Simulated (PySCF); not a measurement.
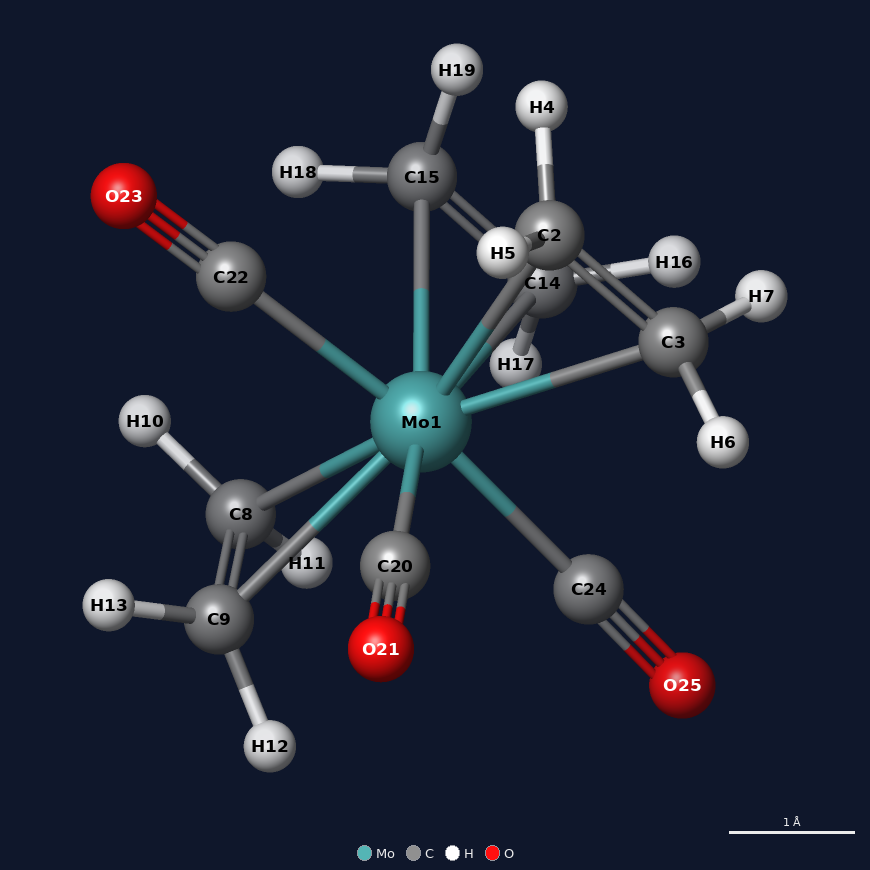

Atoms carry their numbers in the input. Charge 0, singlet. Computed geometry: PBE0-D3(BJ)/def2-SVP optimisation. No frequency run is at hand to confirm it as a minimum.

Which atoms are bonded, and how long are the bonds? Leave out bonds to hydrogen.

| bond | length (Å) |
| --- | --- |
| Mo1–C2 | 2.322 |
| Mo1–C3 | 2.321 |
| Mo1–C8 | 2.265 |
| Mo1–C9 | 2.309 |
| Mo1–C14 | 2.438 |
| Mo1–C15 | 2.437 |
| Mo1–C20 | 1.980 |
| Mo1–C22 | 2.033 |
| Mo1–C24 | 2.034 |
| C2–C3 | 1.403 |
| C8–C9 | 1.409 |
| C14–C15 | 1.376 |
| C20–O21 | 1.149 |
| C22–O23 | 1.145 |
| C24–O25 | 1.145 |

Time and hardware: the PBE0-D3(BJ)/def2-SVP geometry optimisation behind this (25 atoms in its input) needed 18 min on 2 threads of AMD EPYC 9R45, with a peak memory of 2 GiB. The host was shared with other jobs, which can slow a run.
